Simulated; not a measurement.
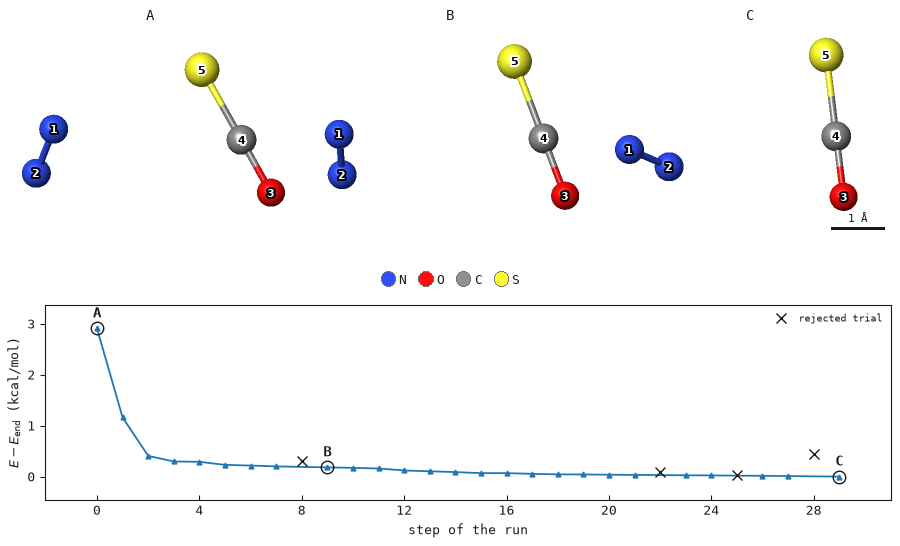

Frames of a relaxation of CN$_{2}$SO (coarse preliminary run), marked on the history of the run. A ball-and-stick model, seen face on.

Computed with RKS PBE-D4/def2-SVP. (force threshold 0.03 eV/Å; at most 250 steps)

> Describe the path.

Over 25 accepted moves (29 points after the start) the energy falls by 2.91 kcal/mol. The largest force component goes from 1.9 to 0.019 eV/Å. The line search rejected the trial steps at points 8, 22, 25, 28 of the run, counted from 0. The forces were under the threshold at step 7 (counted from 0), but the run went on from there. The largest move after the best rigid fit is that of N2, 0.63 Å. By element the largest moves are N 0.63 Å, S 0.55 Å, O 0.52 Å, C 0.13 Å. Some distances before and after: C4–S5 1.538 → 1.575 Å, O3–C4 1.154 → 1.173 Å, N1–N2 1.098 → 1.112 Å. Cost: 14 s on 4 threads of Arm Neoverse V2 (shared host). From step 0 to 9: N1 moves most (0.31 Å), energy −2.73 kcal/mol. From step 9 to 29: N2 moves most (0.54 Å), energy −0.18 kcal/mol.

| step | E − E(0), kcal/mol | largest force component, eV/Å | note |
| --- | --- | --- | --- |
| 0 | 0.00 | 1.9163 |  |
| 1 | -1.75 | 2.6423 |  |
| 2 | -2.50 | 1.0303 |  |
| 3 | -2.61 | 0.2320 |  |
| 4 | -2.62 | 0.2391 |  |
| 5 | -2.68 | 0.1721 |  |
| 6 | -2.69 | 0.2279 |  |
| 7 | -2.71 | 0.0103 |  |
| 8 | -2.60 | 1.1332 | rejected |
| 9 | -2.73 | 0.2723 |  |
| 10 | -2.74 | 0.5039 |  |
| 11 | -2.75 | 0.4596 |  |
| 12 | -2.79 | 0.0990 |  |
| 13 | -2.80 | 0.2132 |  |
| 14 | -2.82 | 0.2340 |  |
| 15 | -2.84 | 0.1331 |  |
| 16 | -2.84 | 0.1248 |  |
| 17 | -2.85 | 0.1591 |  |
| 18 | -2.86 | 0.1350 |  |
| 19 | -2.87 | 0.1518 |  |
| 20 | -2.87 | 0.0604 |  |
| 21 | -2.87 | 0.1086 |  |
| 22 | -2.82 | 0.6107 | rejected |
| 23 | -2.88 | 0.0265 |  |
| 24 | -2.88 | 0.1665 |  |
| 25 | -2.88 | 0.3034 | rejected |
| 26 | -2.89 | 0.0240 |  |
| 27 | -2.90 | 0.0326 |  |
| 28 | -2.47 | 1.4902 | rejected |
| 29 | -2.91 | 0.0188 |  |

Limits of the set-up: the start holds two separate molecules, 3.0 Å apart at their closest, whose relative position is a soft coordinate.
